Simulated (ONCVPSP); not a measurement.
# Sn: generating and testing an ONCV potential

Aim: build the potential from the settings below, then test how well it stands in for the atom: other configurations, scattering, ghost states and the plane-wave cutoff that it needs.

Method: ONCVPSP 4.0.1.1 (patched build), PBEsol, scalar-relativistic.

## Step 1: Settings

Typed settings, in words:

```
element                 : tin (Sn, Z = 50)
type                    : optimised norm-conserving Vanderbilt (ONCV)
frozen core             : [Kr] 4d10
valence charge          : 4
reference configuration : 5s2 5p1.5 (charge +0.5)
partial waves           : 5s: rc 1.90 bohr, ncon 3, nbas 6, qcut 2.8 1/bohr, 1 projector; 5p: rc 2.70 bohr, ncon 4, nbas 7, qcut 3 1/bohr, 1 projector; d scattering state at 0.13 Ha: rc 2.50 bohr, ncon 5, nbas 8, qcut 3.6 1/bohr, 2 projectors, debl 1.7 Ha
local potential         : polynomial inside 1.85 bohr (lpopt 5, dvloc0 2 Ha)
core correction         : not asked for
```

## Step 2: Generating the potential

Sn.dat reads:

```
# ATOM AND REFERENCE CONFIGURATION
# atsym  z   nc   nv     iexc    psfile
  Sn 50.00    9    2  -116133      upf
#
#   n    l    f
    1    0    2.00
    2    0    2.00
    2    1    6.00
    3    0    2.00
    3    1    6.00
    3    2   10.00
    4    0    2.00
    4    1    6.00
    4    2   10.00
    5    0    2.00
    5    1    1.50
#
# PSEUDOPOTENTIAL AND OPTIMIZATION
# lmax
    2
#
#   l,   rc,      ep,       ncon, nbas, qcut
    0    1.90    0.00    3    6    2.80
    1    2.70    0.00    4    7    3.00
    2    2.50    0.13    5    8    3.60
#
# LOCAL POTENTIAL
# lloc, lpopt,  rc(5),   dvloc0
    4    5    1.85    2.00
#
# VANDERBILT-KLEINMAN-BYLANDER PROJECTORs
# l, nproj, debl
    0    1    1.50
    1    1    0.90
    2    2    1.70
#
# MODEL CORE CHARGE
# icmod, fcfact, rcfact
    0    0.00    0.00
#
# LOG DERIVATIVE ANALYSIS
# epsh1, epsh2, depsh
   -2.00    5.00    0.02
#
# OUTPUT GRID
# rlmax, drl
    6.00    0.01
#
# TEST CONFIGURATIONS
# ncnf
    4
# nvcnf
#   n    l    f
    2
    5    0    2.00
    5    1    2.00
#
    2
    5    0    2.00
    5    1    1.00
#
    2
    5    0    2.00
    5    1    0.00
#
    2
    5    0    1.00
    5    1    3.00
#
```

The run is started by

```console
oncvpsp.x < Sn.dat > Sn.out
```

What the program wrote to Sn.out (without the consistency checks and plot data):

```text
ONCVPSP  (Optimized Norm-Conservinng Vanderbilt PSeudopotential)
scalar-relativistic version 4.0.1.1, modified

#   n    l    f        energy (Ha)
    1    0    2.00    -1.0658337E+03
    2    0    2.00    -1.6103026E+02
    2    1    6.00    -1.4459587E+02
    3    0    2.00    -3.1177812E+01
    3    1    6.00    -2.5808212E+01
    3    2   10.00    -1.7536198E+01
    4    0    2.00    -5.0543782E+00
    4    1    6.00    -3.4307878E+00
    4    2   10.00    -1.0869206E+00
    5    0    2.00    -5.1762857E-01
    5    1    1.50    -2.5179985E-01

Reference configufation results
  iterations    25
  all-electron total energy (Ha)   -6.17435623D+03

Begin loop to  construct optimized pseudo wave functions
and semi-local pseudopoentials for all angular momenta

Calculating optimized projector #   1

 for l=   0

    Fraction of norm inside rc  0.312551
    Optimizing pswf for qcut=   2.80 a_B^-1,  ecut=   3.91 Ha
    Residual kinetic energy error=  9.91D-03 Ha

    Energy error per electron        Cutoff
         Ha          eV             Ha
         0.01000     0.27211        3.93
         0.00100     0.02721       18.32
         0.00010     0.00272       26.47
         0.00001     0.00027       53.04

Calculating optimized projector #   1

 for l=   1

    Fraction of norm inside rc  0.440477
    Optimizing pswf for qcut=   3.00 a_B^-1,  ecut=   4.51 Ha
    Residual kinetic energy error=  6.37D-04 Ha

    Energy error per electron        Cutoff
         Ha          eV             Ha
         0.01000     0.27211        1.33
         0.00100     0.02721        3.91
         0.00010     0.00272       15.53
         0.00001     0.00027       19.88

   Wellstate for l =  2  n =  5
     eigenvalue =   0.1300
     asymptotic potential =   0.6300
     half-point radius =  5.2437

   Wellstate for l =  2  n =  7
     eigenvalue =   1.8300
     asymptotic potential =   2.3300
     half-point radius =  5.0503

Calculating optimized projector #   1

 for l=   2

    Fraction of norm inside rc  0.145482
    Optimizing pswf for qcut=   3.60 a_B^-1,  ecut=   6.47 Ha
    Residual kinetic energy error=  1.32D-02 Ha

    Energy error per electron        Cutoff
         Ha          eV             Ha
         0.01000     0.27211        7.42
         0.00100     0.02721       30.59
         0.00010     0.00272       36.40
         0.00001     0.00027       40.10

Calculating optimized projector #   2

 for l=   2

    Fraction of norm inside rc  0.171272
    Optimizing pswf for qcut=   3.60 a_B^-1,  ecut=   6.47 Ha
    Residual kinetic energy error=  1.86D-01 Ha

    Energy error per electron        Cutoff
         Ha          eV             Ha
         0.01000     0.27211       25.86
         0.00100     0.02721       44.29
         0.00010     0.00272       49.56
         0.00001     0.00027       55.13

Construct Vanderbilt / Kleinmman-Bylander projectors

B matrix Hermiticity error, ll=   2
   1   2   -6.8468E-05

  Orthonormal projector coefficients -7.5808E+00  2.2656E+00

Pseudoatom total energy   -3.278479

Diagnostic tests using Vanderbilt-Kleinman-Bylander pseudopotentials
  1 or more projectors used as specified by nproj input data

   l    rcore       rmatch      e in        delta e   norm test  slope test

   0   1.9015022   1.9592359  -0.5176286   0.0000324   1.0000225   0.9982272

   1   2.7063109   2.7884804  -0.2517998  -0.0000004   1.0000002   1.0000086

   2   2.5038248   2.5798463   0.1300000   0.0000045   1.0003498   1.0003498
run_diag: lschvkbbe ERROR   2   3   2  60  1.83000001E+00  1.59700001E+00
   2   2.5038248   2.5798463   1.8300000  -0.2330000   0.6273790   1.8079416

 Testing for bound ghosts
   n   l    E NL Schr. Eq   E Basis Diag.   E Cutoff

   1   0       -0.517596       -0.513626     20.82

   2   1       -0.251800       -0.250528     20.94

       2                       -0.297619     54.45  WARNING - GHOST(-)
   3   2       -0.033009        0.029298     54.45

 Testing for highly-localized positive-energy ghosts
       l    <radius>/rc     E Basis Diag.   E Cutoff

       0        0.854032        0.830104     20.82  WARNING - GHOST(+)

Test configuration 0

   n   l     f        eae           eps        diff
   1   0  2.0000-1065.83368544
   2   0  2.0000 -161.03026155
   2   1  6.0000 -144.59586942
   3   0  2.0000  -31.17781250
   3   1  6.0000  -25.80821220
   3   2 10.0000  -17.53619808
   4   0  2.0000   -5.05437823
   4   1  6.0000   -3.43078775
   4   2 10.0000   -1.08692056
   5   0  2.0000   -0.51762857   -0.51759613    3.24D-05
   5   1  1.5000   -0.25179985   -0.25180026   -4.10D-07

    Total energies and differences
      AE_ref= -6.17435623D+03  AE_tst= -6.17435623D+03  dif=  0.00D+00
      PS_ref= -3.27847852D+00  PS_tst= -3.27847852D+00  dif= -4.44D-16
      PSP excitation error=  4.44D-16

Test configuration 1

   n   l     f        eae           eps        diff
   1   0  2.0000-1065.69347824
   2   0  2.0000 -160.89059943
   2   1  6.0000 -144.45613940
   3   0  2.0000  -31.03828804
   3   1  6.0000  -25.66868241
   3   2 10.0000  -17.39668670
   4   0  2.0000   -4.91501716
   4   1  6.0000   -3.29141499
   4   2 10.0000   -0.94784630
   5   0  2.0000   -0.38937506   -0.38929522    7.98D-05
   5   1  2.0000   -0.13629713   -0.13624703    5.01D-05

    Total energies and differences
      AE_ref= -6.17435623D+03  AE_tst= -6.17445273D+03  dif= -9.65D-02
      PS_ref= -3.27847852D+00  PS_tst= -3.37498089D+00  dif= -9.65D-02
      PSP excitation error=  4.29D-06

Test configuration 2

   n   l     f        eae           eps        diff
   1   0  2.0000-1065.99041963
   2   0  2.0000 -161.18606604
   2   1  6.0000 -144.75178297
   3   0  2.0000  -31.33337835
   3   1  6.0000  -25.96378595
   3   2 10.0000  -17.69174331
   4   0  2.0000   -5.20958599
   4   1  6.0000   -3.58598489
   4   2 10.0000   -1.24153490
   5   0  2.0000   -0.65725532   -0.65739903   -1.44D-04
   5   1  1.0000   -0.37793877   -0.37811174   -1.73D-04

    Total energies and differences
      AE_ref= -6.17435623D+03  AE_tst= -6.17419923D+03  dif=  1.57D-01
      PS_ref= -3.27847852D+00  PS_tst= -3.12139413D+00  dif=  1.57D-01
      PSP excitation error= -7.69D-05

Test configuration 3

   n   l     f        eae           eps        diff
   1   0  2.0000-1066.34438910
   2   0  2.0000 -161.53686060
   2   1  6.0000 -145.10293374
   3   0  2.0000  -31.68334140
   3   1  6.0000  -26.31377313
   3   2 10.0000  -18.04164109
   4   0  2.0000   -5.55811708
   4   1  6.0000   -3.93439093
   4   2 10.0000   -1.58772769
   5   0  2.0000   -0.96138521   -0.96169137   -3.06D-04

    Total energies and differences
      AE_ref= -6.17435623D+03  AE_tst= -6.17368576D+03  dif=  6.70D-01
      PS_ref= -3.27847852D+00  PS_tst= -2.60753528D+00  dif=  6.71D-01
      PSP excitation error= -4.67D-04

Test configuration 4

   n   l     f        eae           eps        diff
   1   0  2.0000-1065.75073663
   2   0  2.0000 -160.94662665
   2   1  6.0000 -144.51208192
   3   0  2.0000  -31.09506810
   3   1  6.0000  -25.72543363
   3   2 10.0000  -17.45332886
   4   0  2.0000   -4.97198038
   4   1  6.0000   -3.34816865
   4   2 10.0000   -1.00226317
   5   0  1.0000   -0.42129580   -0.42013042    1.17D-03
   5   1  3.0000   -0.15935141   -0.15912899    2.22D-04

    Total energies and differences
      AE_ref= -6.17435623D+03  AE_tst= -6.17419517D+03  dif=  1.61D-01
      PS_ref= -3.27847852D+00  PS_tst= -3.11786249D+00  dif=  1.61D-01
      PSP excitation error=  4.46D-04
```

Wall time 3.9 s (1 thread of Neoverse-V1, shared host).

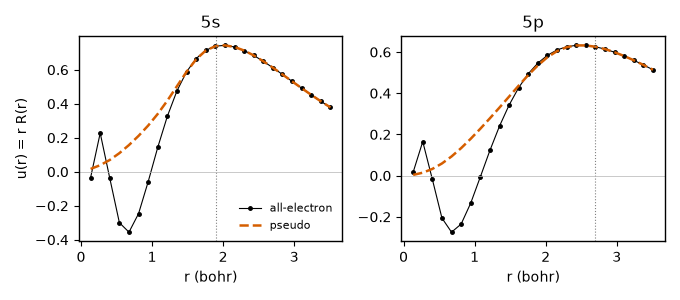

Bound waves of the atom and their pseudo partners (5s, 5p), with the matching radii dotted. The curves join 26 sampled radii, too few to resolve the innermost nodes.

## Step 3: The configuration tests of the same run

The tests as a table, with energies relative to 5s2 5p1.5.

| valence configuration | charge | ΔE all-electron (eV) | error AE − PS (meV) |
| --- | --- | --- | --- |
| 5s2 5p2 | 0 | -2.626 | +0.1 |
| 5s2 5p1 | +1 | 4.272 | -2.1 |
| 5s2 5p0 | +2 | 18.245 | -13 |
| 5s1 5p3 | 0 | 4.383 | +12 |

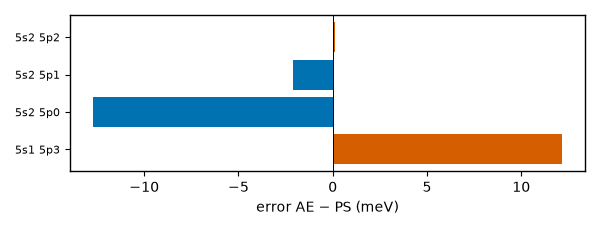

Error of the potential in each test configuration.

## Step 4: Scattering by logarithmic derivatives

Taken from the files of the generation run. The phase is arctan(r·R′/R) of the radial function R, unwrapped, with energies in Ha. A pole is an energy at which the radial function vanishes at the test radius. The pseudo phase is shifted by a multiple of π to meet the all-electron one at the reference energy. Levels narrower than the energy grid can be missing from the poles. The last column is the largest difference on the grid between −0.5 and +0.5 Ha.

| channel | radius (bohr) | reference (Ha) | poles AE | poles PS | window around the reference with phases within 0.05 rad (Ha) | largest difference near zero (rad) |
| --- | --- | --- | --- | --- | --- | --- |
| s | 1.92 | -0.52 | 2.08 | 0.74, 2.81 | below 0.4 | 0.050 |
| p | 2.74 | -0.25 | 0.59, 4.42 | 0.52, 2.29 | below 0.8 | 0.014 |
| d | 2.53 | 0.13 | -1.04, 2.09 | -0.28, 2.10 | -0.1 to 3.2 | 2.773 |

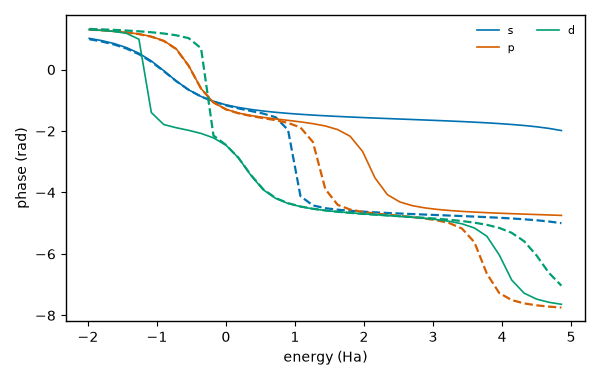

All-electron (solid) and pseudo (dashed) phases against energy.

## Step 5: Plane-wave cutoff and ghosts

From the same output: the cutoffs (Ha) at which the residual kinetic energy of the hardest occupied pseudo-wave falls to 1 and 0.1 mHa per electron are 18 Ha and 26 Ha.

The program's own ghost test: GHOST(-) flagged for d at -8.1 eV; GHOST(+) flagged for s at 22.6 eV.

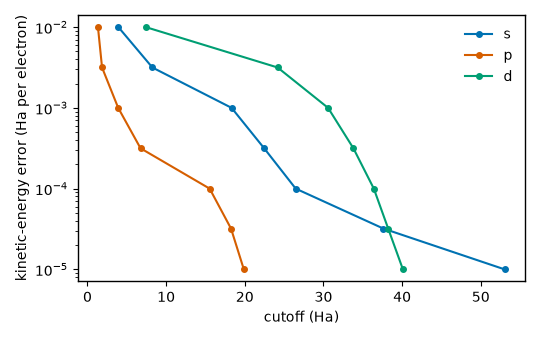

Convergence profile of the first projector's wave in each channel.

## Step 6: Outcome

| quantity | value |
| --- | --- |
| cutoffs for 1 and 0.1 mHa per electron, occupied waves | 18 Ha and 26 Ha |
| bound ghosts | d at -8.10 eV |
| GHOST(+) flags | s at 23 eV |
| largest test error (AE − PS) | -13 meV, for 5s2 5p0 |
| largest phase difference near zero energy, channels read | 2.773 rad |

It has a bound ghost (d), a state that the atom doesn't have, and that rules the file out. The worst unpolarised test, 5s2 5p0, is off by 13 meV on 18.2 eV; by total energies transferability rates as good. Atomic tests can pass in spite of a ghost, since they solve only for the levels asked. It counts as of middling hardness, with 18 Ha needed at the looser tolerance. At the looser tolerance the 5s wave is the slowest; 5p needs 4 Ha. That counts occupied waves only; other projectors can need more. Near zero energy the largest phase difference among the channels read is 2.77 rad, in the d channel. The pseudo curves have poles with no partner nearby in the atom's: s at 0.74 Ha, d at -0.28 Ha. At positive energy that is a spurious or a displaced resonance. The program also flags highly localised states, GHOST(+) (s). All of this concerns the isolated atom, not yet a solid.
